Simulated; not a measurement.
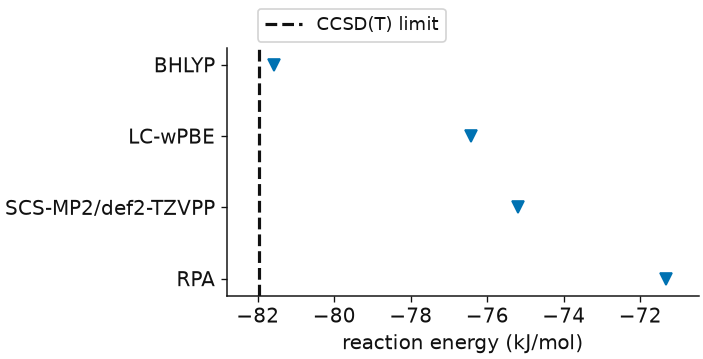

Electronic reaction energy of CH₅NZn (C[NH][ZnH]) + BH₃S (BS) → ZnBH₃S (B[S][ZnH]) + CH₅N (CN) (SMILES in brackets) at several levels (functionals in def2-TZVPP unless a basis is named), isolated molecules at PBE0-D4 triple-zeta geometries, minima by their frequencies, no zero-point or thermal terms. The line is frozen-core CCSD(T) at the basis limit (MP2 extrapolated from triple and quadruple zeta, plus CCSD(T) less MP2 in a smaller set). Choice of cores on heavy atoms: Zn/Cu 3s3p. RPA holds a correlation term that converges slowly with the basis, so part of the distance to the limit is basis error. The distance of SCS-MP2/def2-TZVPP to the limit includes basis error. The limit lies 4.4 kJ/mol from CCSD(T)/def2-TZVPP, so the line itself is uncertain by a part of that.

Question: Which level comes closest to the line (CCSD(T) limit), and which misses most?

Answer: Closest BHLYP (−81.6 kJ/mol), against −82.0 kJ/mol; farthest RPA (−71.3 kJ/mol).

Question: What do zero-point energy and temperature add?

Answer: Zero-point change 8.5 kJ/mol; at 298.15 K and 1 bar the CCSD(T) limit plus thermal terms gives an enthalpy of reaction of −73.6 and a free energy of −72.6 kJ/mol (harmonic PBE0-D4 modes, ideal gas).

Caveats: no scalar relativity up to krypton.
